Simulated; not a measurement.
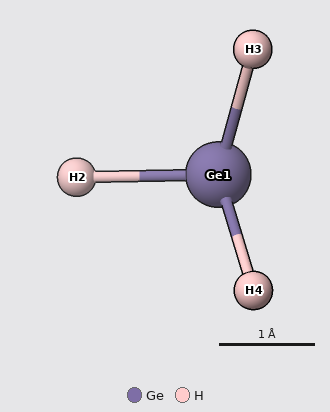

*The input geometry (ball-and-stick view, seen at a tilt; atoms are numbered from 1 in the order of the input). Sticks mark near contacts.*

# Run report: GeH3, single-point calculation

System: GeH3, multiplicity 2.
Method: MP2/def2-SVP, UHF.

The geometry was optimised with PBE0/def2-SVP.

### Input
```yaml
basis:
  gaussian:
    orbitals: def2-SVP
crystal:
  periodic: [false, false, false]
  atoms:
    - {symbol: Ge, position_ang: [0.803148, -1.043453, 0.896754]}
    - {symbol: H, position_ang: [2.312303, -1.358427, 0.919723]}
    - {symbol: H, position_ang: [-0.017032, -2.285955, 0.495766]}
    - {symbol: H, position_ang: [0.332681, -0.482166, 2.253557]}
magnetization:
  spin_polarized: true
  initial_magnetization: 1
correlation:
  method: mp2
  frozen_orbitals: {Ge: 9, H: 0}
```

Launch command:
```bash
dft run input.yaml --threads 1 --pin off --max-ram 3480MiB --events-out events.jsonl --progress --plain --runs-dir runs
```

### What the program printed
```
Functional definition: HF
  name "HF"
  exchange = exact_x
  correlation = 0
469 factors; integrals over basis functions are off by at most 1.5e-3 eV
mean field evaluation 1: about -56512.1704 eV, gradient 6.8e0 eV
mean field evaluation 2: about -56512.1713 eV, gradient 6.8e0 eV
mean field evaluation 4: about -56512.6981 eV, gradient 1.3e0 eV
mean field evaluation 8: about -56512.7098 eV, gradient 2.8e-3 eV
mean field -56512.70975790 eV, -2076.8037779122 hartree, gradient 3.1e-6 eV, S^2 0.754044; 0 other end points of the search recorded, 0 dependent functions left out
9 core orbitals not correlated: weight in the atoms' cores, before any rotation towards them, 1.000 or more for the frozen orbitals, at most 0.000 for the correlated occupied ones
reference -56512.70975790 eV, -2076.8037779122 hartree; 9, 8 occupied and 29, 30 virtual orbitals, 469 factors
second order -6.14661565 eV of doubles, -0.00000000 eV of singles
Total energy: -56518.85637355 eV, -2077.0296618712 hartree
```

### Key numbers

```json
{"quantity": "outcome", "value": "converged"}
{"quantity": "total energy", "value": "−2077.029662 hartree"}
{"quantity": "SCF energy", "value": "−2076.803778 hartree"}
{"quantity": "MP2 energy", "value": "−2077.029662 hartree"}
{"quantity": "correlation energy", "value": "−0.225884 hartree"}
{"quantity": "basis functions", "value": "47"}
{"quantity": "⟨S²⟩", "value": "0.754"}
{"quantity": "SCF solution under orbital rotations", "value": "stable"}
{"quantity": "hardware", "value": "1 thread of Arm Neoverse V2, 24 GiB of memory available, shared host"}
{"quantity": "peak memory", "value": "0.084 GiB"}
```

Time and hardware: the run behind this (4 atoms in its input) took 0.32 s (wall time) on one thread of Arm Neoverse V2. The machine was shared with other jobs. The program was a development build.
